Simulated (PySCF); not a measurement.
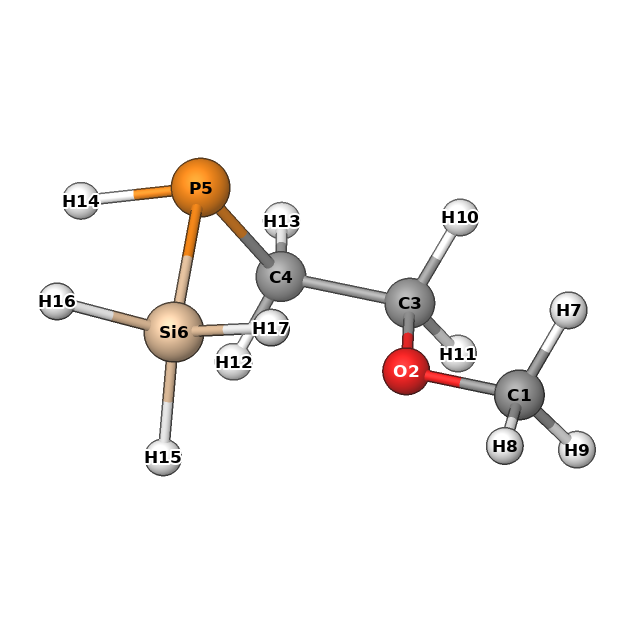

The geometry was computed by an optimisation with PBE0-D3(BJ)/def2-SVP. No frequency run is at hand to confirm it as a minimum. Properties computed with B3LYP/pcJ-1 indirect spin-spin coupling, non-relativistic, gas phase (PySCF 2.14.0). Isotopes: 13C, 1H, 17O, 31P, 29Si.

Give the spin–spin coupling constants of these pairs, with the number of bonds between them: P5/H14, P5/Si6, Si6/H15, C3/P5, C4/Si6, P5/H16, P5/H12, Si6/H14, Si6/H13.

| pair | bonds apart | J (Hz) |
| --- | --- | --- |
| P5, H14 | 1 | 173.6 |
| P5, Si6 | 1 | 65.7 |
| Si6, H15 | 1 | −227.8 |
| C3, P5 | 2 | 12.4 |
| C4, Si6 | 2 | 2.4 |
| P5, H16 | 2 | 21.5 |
| P5, H12 | 2 | −4.0 |
| Si6, H14 | 2 | 5.0 |
| Si6, H13 | 3 | −14.5 |

Cost: the B3LYP/pcJ-1 indirect spin-spin coupling run behind this (17 atoms in its input) took 2 min of wall time on one thread of Arm Neoverse V1, with a peak memory of 1.2 GiB. The host was shared, so the time is rough.
